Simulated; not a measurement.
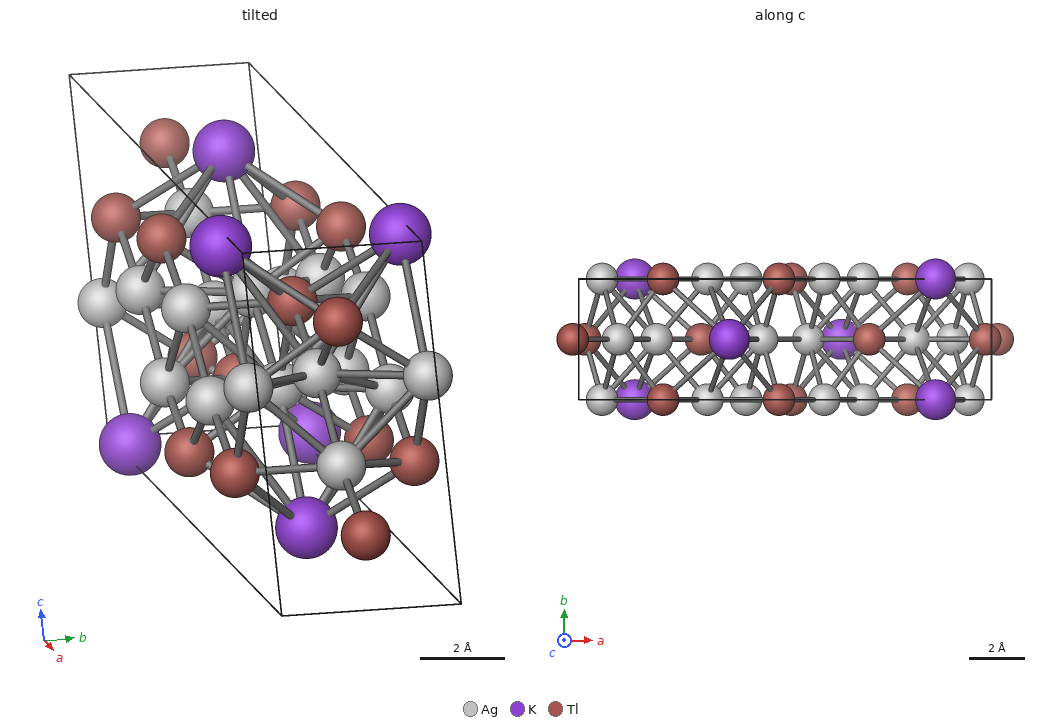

The figure gives a ball-and-stick picture of the atoms, viewed slightly off an axis and along the c axis. The frame is the conventional unit cell; atoms at its boundary are shown with their periodic copies. Cell: a = 16.74 Å, b = 4.42 Å, c = 8.83 Å, α = 90.00°, β = 115.55°, γ = 90.00°.

This is a generated cell, made by putting these elements into a known structure type (the compound may or may not exist in this form), not relaxed. A calculation with the program used it as input.

Caption:

Answer. It has the composition KTl2Ag3. The atoms follow space group C2/m (No. 12); the Bravais lattice is base-centred monoclinic. Atoms per cell: 24 (4 K, 8 Tl, 12 Ag).

Method used: unnamed code, DFT, PAW plane waves, PBE, spin-orbit. It ran with E_cut = 420 eV, k-points about 0.37 Å⁻¹ apart, Gaussian smearing of 0.013 eV, no moments seeded, so the run stays non-magnetic, spinor wavefunctions.

What is the electronic character?

Answer. A metal: bands cross the Fermi level.

What are the atomic charges by Bader's partition?

Answer. K +0.73 e; Tl -0.15 to -0.09 e; Ag -0.18 to -0.15 e.

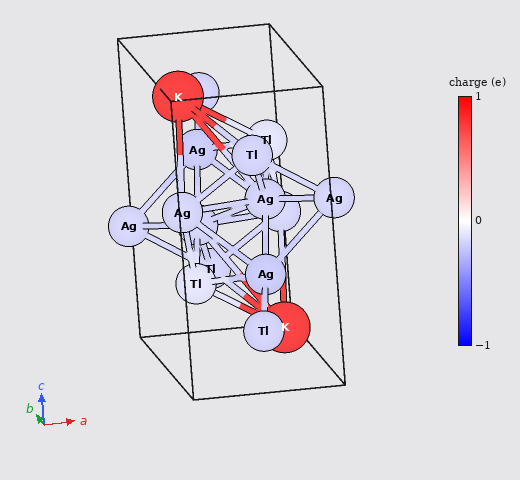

The atoms coloured by those charges. The run's cell of 12 atoms is drawn, so axes and origin can differ from the first picture.

Has the structure come to rest?

Answer. No. The largest force is 2.19 eV/Å, on Tl. The pressure is 7.9 GPa, so the cell would expand.

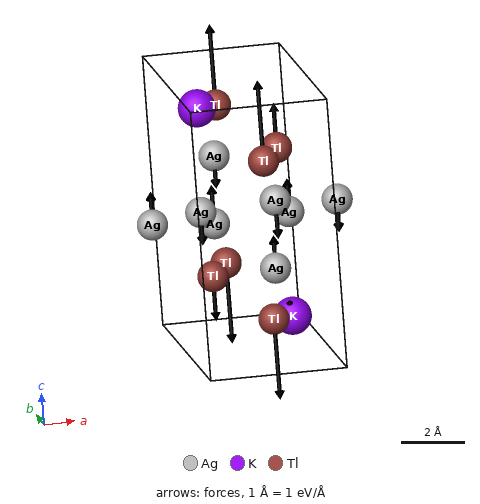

The forces as arrows. The run's cell of 12 atoms is drawn, so axes and origin can differ from the first picture.

Time and hardware: the run behind this (12 atoms in its input) needed 9.3 min of wall time on 4 threads (processor not recorded). The program was a development build.
